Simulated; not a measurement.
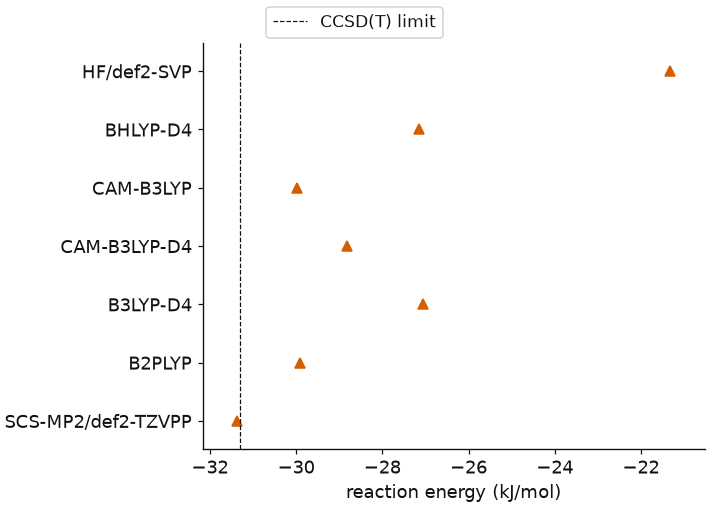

Electronic reaction energy of CH₆InNOS (C[O][In]([NH2])[SH]) + CH₄FN (NCF) → C₂H₆FN (CNCF) + InNH₄SO ([NH2][In]([OH])[SH]) (SMILES in brackets) at several levels (functionals in def2-TZVPP unless a basis is named), isolated molecules at PBE0-D4 triple-zeta geometries, minima by their frequencies, no zero-point or thermal terms. The line is frozen-core CCSD(T) at the basis limit (MP2 extrapolated from triple and quadruple zeta, plus CCSD(T) less MP2 in a smaller set). B2PLYP holds a correlation term that converges slowly with the basis, so part of the distance to the limit is basis error. No dispersion term is added to CAM-B3LYP and B2PLYP. The distance of HF/def2-SVP and SCS-MP2/def2-TZVPP to the limit includes basis error. Core potentials past Kr.

> What range do the values span, the line included?

From −31.4 kJ/mol (SCS-MP2/def2-TZVPP) to −21.3 kJ/mol (HF/def2-SVP).

> Give the values.

| level | kJ/mol | less CCSD(T) limit |
| --- | --- | --- |
| HF/def2-SVP | −21.3 | 10.0 |
| BHLYP-D4 | −27.1 | 4.2 |
| CAM-B3LYP | −30.0 | 1.3 |
| CAM-B3LYP-D4 | −28.8 | 2.5 |
| B3LYP-D4 | −27.0 | 4.3 |
| B2PLYP | −29.9 | 1.4 |
| SCS-MP2/def2-TZVPP | −31.4 | −0.1 |
| CCSD(T) limit | −31.3 | 0.0 |

Known limits of this run: outer-core shells are correlated without core-valence functions, which makes the correlated values less sure; spin-orbit coupling is left out, and with In it can shift these values; one conformer of each flexible molecule.
